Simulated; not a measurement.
# Offsets and T(E) for GeI2/MgI2, part 2 of 4

Wanted: offsets, T(E) and decay with thickness for GeI2/MgI2. The lead is GeI2 1T layers and the layer set into it MgI2 1T layers, on a common net of side 4.25 Å (+0.0 % and +2.2 % against typed lattice constants near PBE's). Layer spacings come from each crystal relaxed along the normal on that net, and the joins take the mean spacing. The first steps treat the bulk crystals alone.

PBE+D3(BJ) DFT, plane waves, PAW files (the session's first sound run).

So far. Step 3 (The bulk crystal and its band edges, strain 0.0216 …): The searched edges give 3.26 eV, under the 3.29 eV of the mesh, which misses an edge.

## Step 4: Relaxing along the normal, strain 0, crystal GeI2 1T layers

This step: PBE+D3(BJ) DFT, plane waves, PAW files.

System of this step: GeI2. Symmetry: P-3m1, No. 164, trigonal system. Conventional cell: a = 4.250 Å, b = 4.250 Å, c = 6.840 Å, α = 90.00°, β = 90.00°, γ = 120.00°. I has 3 Ge at 3.04 Å nearest. Ge has 6 I at 3.04 Å nearest. Farther neighbours and most contacts between anions are not listed.

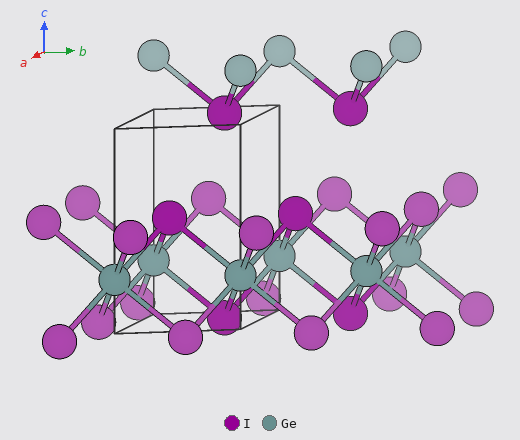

The cell of this step (iodine purple, germanium teal). 1×2×1 cells are drawn. Some periodic images of atoms are drawn too.

The crystal is held to the common net and relaxed along the normal.

Contents of input.yaml:

```yaml
crystal:
  lattice:
    - [4.25, 0.0, 0.0]
    - [-2.125, 3.6806079661, 0.0]
    - [0.0, 0.0, 6.84]
  atoms:
    - { symbol: I, position: [0.3333333333, 0.6666666667, 0.0] }
    - { symbol: Ge, position: [0.0, 0.0, 0.2631578947] }
    - { symbol: I, position: [0.6666666667, 0.3333333333, 0.5263157895] }
kpoints:
  mp_grid: { grid: [6, 6, 4] }
scf:
  occupations: { method: fixed }
  max_iter: 120
hamiltonian:
  xc: pbe
  dispersion: d3bj
output: {}
relax:
  f_tol: 0.01
  max_steps: 40
  cell: { fix: [a, b, angles] }
```

Command:

```sh
$ dft run input.yaml --threads 4 --pin off --max-ram 10240MiB --backend cpu --events-out ev --progress --plain --runs-dir out
```

Numbers of over 12 decimals in the logs are rounded to 6 here.

The log of the run:

```text
[...]
Crystal: 3 atoms, lattice volume = 106.995 Å³
Basis set: ecut = 420 eV, 2069 PW (Γ), exchange–correlation on 60×60×96 points (8 copies of the dense FFT grid, shifted against one another)
Bands: 29, of which v1, the nominal top of the filled ones, is band 24 counted from 1 (23 counted from 0)
Symmetry: 12 space group operations
[...]
k-points: 24 of 144
[...]
SCF iter   1: F=—  HF=-19322.685163 eV  |F-HF|=—  |Δ(HF+E_count)|=         —  Δρ=9.89e-4  dr2=1.30e-3  ethr=1.77e-3  ⟨swp⟩=5.2  Hψ=2577  notcnv=0  defer=63
[...]
SCF iter   6: F=-19322.684424 eV  HF=-19322.684424 eV  |F-HF|=1.73e-8  |Δ(HF+E_count)|=   2.12e-7  Δρ=5.50e-6  dr2=4.62e-8  ethr=2.08e-10  ⟨swp⟩=4.0  Hψ=3033  notcnv=0
SCF 1 converged in 6 iterations: F = -19322.684424 eV  dr2 = 4.62e-8
[...]
relax step   1: F+E_penalty+E_count = -19322.68442392 eV  Δ(F+E_penalty+E_count) = +0.000e0 eV  max|allowed force component| = 2.793e-1 eV/Å  Δτ_max = 0.0000 Å  P = -1.090 GPa  Ω = 106.995 Å³  fix = [a, b, alpha, beta, gamma]  reactions: a -1.029, b -1.029 GPa  (6 SCF iters, dr2 threshold 1.00e-7 eV, accepted)
Crystal: 3 atoms, lattice volume = 107.752 Å³
Basis set: ecut = 420 eV, 2093 PW (Γ), exchange–correlation on 60×60×96 points (8 copies of the dense FFT grid, shifted against one another)
[...]
SCF iter   6: F=-19322.694273 eV  HF=-19322.694273 eV  |F-HF|=2.70e-7  |Δ(HF+E_count)|=   2.44e-7  Δρ=1.43e-5  dr2=2.56e-7  ethr=6.25e-10  ⟨swp⟩=3.6  Hψ=2710  notcnv=0
SCF 2 converged in 6 iterations: F = -19322.694273 eV  dr2 = 2.56e-7
relax step   2: F+E_penalty+E_count = -19322.69427321 eV  Δ(F+E_penalty+E_count) = -9.849e-3 eV  max|allowed force component| = 1.661e-1 eV/Å  Δτ_max = 0.1023 Å  P = +0.107 GPa  Ω = 107.752 Å³  energy of the carried Pulay correction = -8.190e-5 eV  fix = [a, b, alpha, beta, gamma]  reactions: a -0.045, b -0.045 GPa  (6 SCF iters, dr2 threshold 3.00e-7 eV, accepted)
Crystal: 3 atoms, lattice volume = 106.924 Å³
[...]
SCF iter   6: F=-19322.701020 eV  HF=-19322.701020 eV  |F-HF|=4.39e-8  |Δ(HF+E_count)|=   9.26e-8  Δρ=6.69e-6  dr2=4.46e-8  ethr=6.25e-10  ⟨swp⟩=4.6  Hψ=2282  notcnv=0
SCF 3 converged in 6 iterations: F = -19322.701020 eV  dr2 = 4.46e-8
relax step   3: F+E_penalty+E_count = -19322.70101981 eV  Δ(F+E_penalty+E_count) = -6.747e-3 eV  max|allowed force component| = 5.742e-3 eV/Å  Δτ_max = 0.0455 Å  P = -0.329 GPa  Ω = 106.924 Å³  energy of the carried Pulay correction = +7.749e-6 eV  fix = [a, b, alpha, beta, gamma]  reactions: a -0.424, b -0.424 GPa  (6 SCF iters, dr2 threshold 3.00e-7 eV, accepted)
[...]
relax step   4: F+E_penalty+E_count = -19322.70123806 eV  Δ(F+E_penalty+E_count) = -2.183e-4 eV  max|allowed force component| = 4.896e-3 eV/Å  Δτ_max = 0.0039 Å  P = -0.291 GPa  Ω = 106.587 Å³  energy of the carried Pulay correction = +4.436e-5 eV  fix = [a, b, alpha, beta, gamma]  reactions: a -0.400, b -0.400 GPa  (5 SCF iters, dr2 threshold 4.83e-8 eV, accepted)
[...]
relax step   5: F+E_penalty+E_count = -19322.70130855 eV  Δ(F+E_penalty+E_count) = -7.048e-5 eV  max|allowed force component| = 5.233e-4 eV/Å  Δτ_max = 0.0013 Å  P = -0.253 GPa  Ω = 106.387 Å³  energy of the carried Pulay correction = +6.622e-5 eV  fix = [a, b, alpha, beta, gamma]  reactions: a -0.373, b -0.373 GPa  (5 SCF iters, dr2 threshold 1.33e-8 eV, accepted)
[...]
SCF iter   6: F=-19322.701241 eV  HF=-19322.701241 eV  |F-HF|=3.64e-12  |Δ(HF+E_count)|=  8.37e-11  Δρ=4.75e-8  dr2=4.53e-12  ethr=1.00e-12  ⟨swp⟩=6.5  Hψ=3030  notcnv=0
SCF 6 converged in 6 iterations: F = -19322.701241 eV  dr2 = 4.53e-12
relax step   6: F+E_penalty+E_count = -19322.70124063 eV  Δ(F+E_penalty+E_count) = +6.792e-5 eV  max|allowed force component| = 5.140e-4 eV/Å  Δτ_max = 0.0000 Å  P = -0.253 GPa  Ω = 106.387 Å³  fix = [a, b, alpha, beta, gamma]  reactions: a -0.373, b -0.373 GPa  stress off target by 1.33e-2 GPa on what of the cell is left free  SCF on the basis re-selected at this cell (its energy is not comparable with the rows above)  (6 SCF iters)
[...]
SCF converged after 6 iterations
Free energy (F): -19322.701241 eV
[...]
Internal energy: -19322.701241 eV  (E = F + TS)
E sigma→0 (E₀):  -19322.701241 eV
Fermi energy:    5.778888 eV
[...]
--- Forces (eV/Å), atoms counted from 1 ---
  atom   1  I     -0.00000000    -0.00000000    -0.00051400
  atom   2  Ge     0.00000000     0.00000000     0.00000000
  atom   3  I     -0.00000000     0.00000000     0.00051400
  max |Σ_I F_I| component: 4.63e-18 eV/Å
--- Stress (GPa, compression-positive) ---
       -0.372842       0.000000      -0.000000
        0.000000      -0.372842      -0.000000
       -0.000000      -0.000000      -0.013312
  P = ⅓ Tr σ = -0.2530 GPa (-2.530 kbar)
--- Relaxed structure (5 steps of the walk, 5 accepted, 1 SCFs on fresh bases) ---
[...]
cell:  # Å, volume = 106.3871 Å³
    - [4.250000, 0, 0]
    - [-2.125000, 3.680608, 0]
    - [0, 0, 6.801121]
  atoms:
    - { symbol: I, position: [0.333333, 0.666667, 0.00753598] }
    - { symbol: Ge, position: [0, 0, 0.263158] }
    - { symbol: I, position: [0.666667, 0.333333, 0.518780] }
```

Wall time 5.9 s (4 threads of Arm Neoverse V1, shared host); peak memory 0.45 GiB.

The steps of the relaxation:

```csv
step,energy less that of the first step (eV),largest force component (eV/Å),pressure (GPa),volume (Å³)
1,0.0000,0.2793,-1.09,107.00
2,-0.0098,0.1661,0.11,107.75
3,-0.0166,0.0057,-0.33,106.92
4,-0.0168,0.0049,-0.29,106.59
5,-0.0169,0.0005,-0.25,106.39
6*,-0.0168,0.0005,-0.25,106.39
```

Relaxation steps marked * repeat the geometry before them on a plane-wave basis chosen anew for their cell, so energy and pressure can jump there.

Forces are held to the 12 operations that the run works with; a distortion that breaks them can't arise in this run.

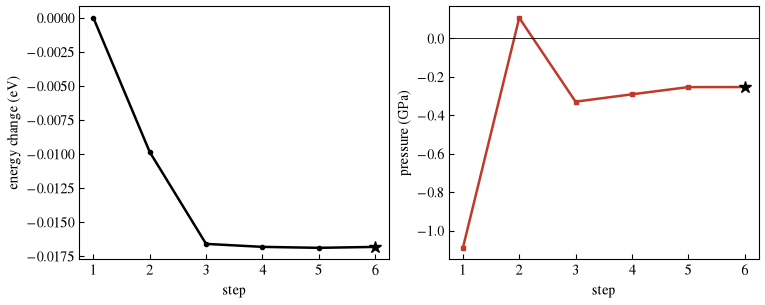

Energy and pressure along the relaxation. Stars mark steps on a basis chosen anew.

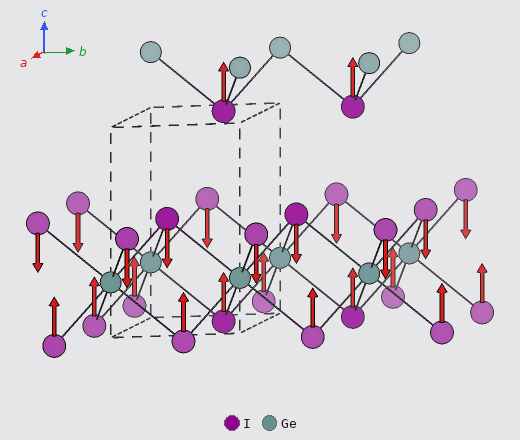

Displacements in the relaxation, exaggerated, measured against the changing cell; the longest in the cell stands for 0.05 Å. 1×2×1 cells are drawn. Some periodic images of atoms are drawn too.

```csv
"conventional cell, symmetrised",before,after,change
a (Å),4.250,4.250,+0.0 %
b (Å),4.250,4.250,+0.0 %
c (Å),6.840,6.801,-0.6 %
volume (Å³/atom),35.67,35.46,-0.6 %
```

The atoms that moved most (Å, as changes of fractional coordinates times the final cell):

```csv
atom,dx,dy,dz,length
I3,0.000,0.000,-0.051,0.051
I1,0.000,0.000,0.051,0.051
```

Final coordinates:

```xyz
3
Lattice="4.2500 0.0000 0.0000 -2.1250 3.6806 0.0000 0.0000 0.0000 6.8011" Properties=species:S:1:pos:R:3 pbc="T T T"
I     0.0000    2.4537    0.0513
Ge    0.0000    0.0000    1.7898
I     2.1250    1.2269    3.5283
```

Numbers from this step:

* free energy: -19322.7012 eV
* Fermi energy: 5.779 eV
* pressure: -0.2530 GPa

The relaxation ends with a largest force component of 5.1e-4 eV/Å.

## Step 5: Band edges, strain 0, crystal GeI2 1T layers

This step: PBE DFT, plane waves, PAW files.

The band edges of the next crystal.

Contents of input.yaml:

```yaml
crystal:
  lattice:
    - [4.25, 0.0, 0.0]
    - [-2.125, 3.6806079661, 0.0]
    - [0.0, 0.0, 6.801120668]
  atoms:
    - { symbol: I, position: [0.3333333333, 0.6666666667, 0.0075359767] }
    - { symbol: Ge, position: [0.0, 0.0, 0.2631578947] }
    - { symbol: I, position: [0.6666666667, 0.3333333333, 0.5187798127] }
kpoints:
  mp_grid: { grid: [8, 8, 4] }
  band_path: { path: [VBM, CBM], npoints: 24 }
scf:
  occupations: { method: fixed }
  max_iter: 120
hamiltonian:
  xc: pbe
output:
  eigenvalues: true
checkpoint:
  write: GeI2.run
  compress: false
  write_wavefunctions: false
```

The log of the run:

```text
[...]
Crystal: 3 atoms, lattice volume = 106.387 Å³
Basis set: ecut = 420 eV, 2069 PW (Γ)
Bands: 29, of which v1, the nominal top of the filled ones, is band 24 counted from 1 (23 counted from 0)
Symmetry: 12 space group operations
[...]
k-points: 35 of 256
[...]
SCF iter   1: F=—  HF=-19321.798992 eV  |F-HF|=—  |Δ(HF+E_count)|=         —  Δρ=9.17e-4  dr2=8.86e-4  ethr=1.77e-3  ⟨swp⟩=5.1  Hψ=3772  notcnv=0  defer=94
[...]
SCF iter   6: F=-19321.798244 eV  HF=-19321.798244 eV  |F-HF|=1.53e-8  |Δ(HF+E_count)|=   6.48e-7  Δρ=5.06e-6  dr2=4.04e-8  ethr=2.08e-10  ⟨swp⟩=10.1  Hψ=5375  notcnv=0
SCF 1 converged in 6 iterations: F = -19321.798244 eV  dr2 = 4.04e-8
[...]
SCF converged after 6 iterations
Free energy (F): -19321.798244 eV
[...]
Internal energy: -19321.798244 eV  (E = F + TS)
E sigma→0 (E₀):  -19321.798244 eV
Fermi energy:    5.751562 eV
[...]
--- Band table (eV; the first three rows and the last of 35) ---
  k-point 0: bands = [... 20 lower, 4.5902, 4.6962, 4.6962, 4.8448, 7.9398, 8.4644, 8.4644, 12.3904, ... 1 higher]
  k-point 1: bands = [... 20 lower, 4.5208, 4.7899, 4.7899, 5.4482, 7.8051, 8.3696, 8.3696, 12.4107, ... 1 higher]
  k-point 2: bands = [... 20 lower, 4.4833, 4.8525, 4.8525, 5.7516, 7.6689, 8.2779, 8.2779, 12.1508, ... 1 higher]
  k-point 34: bands = [... 20 lower, 2.6497, 4.6220, 4.6846, 5.5816, 8.7644, 8.8922, 9.3903, 12.4997, ... 1 higher]
```

Run time: 6.8 s. Hardware: 4 threads; peak memory 0.42 GiB.

Numbers from this step:

- free energy: -19321.7982 eV
- Fermi energy: 5.752 eV
- gap on the k-mesh: 1.917 eV
- gap on path: 1.890 eV, by band count; negative where bands overlap
- edge places on path: 0, 0.3729 1/A along the path

Electronic bands along the path, in eV, zero at the Fermi level (highest filled level under fixed occupations); # counts the bands kept:

```csv
point,#4,#5,#6,#7,#8,#9,#10,#11
VBM,-1.75,-1.03,-0.82,0.03,2.31,2.83,3.16,5.94
CBM,-1.27,-0.90,-0.90,0.00,1.92,2.53,2.53,6.40
```

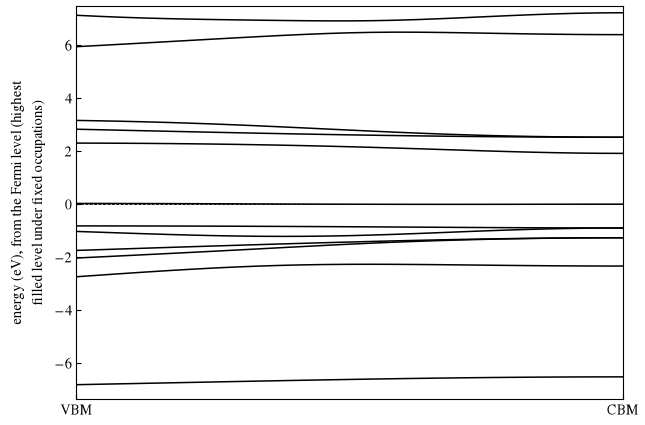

Electronic bands along the path.

The searched edges give 1.89 eV, under the 1.92 eV of the mesh, which misses an edge.

(Part 2 of 4 ends here.)

[Logs are printed without paths, hosts, clocks, repeated set-up lines and the standing remarks that a program may print on its own settings, such as how far it seeks lower states.]

[Hosts, paths, dates, database ids (printed as entryN), source tags and the programs' standing remarks are cut or masked in the printed files.]
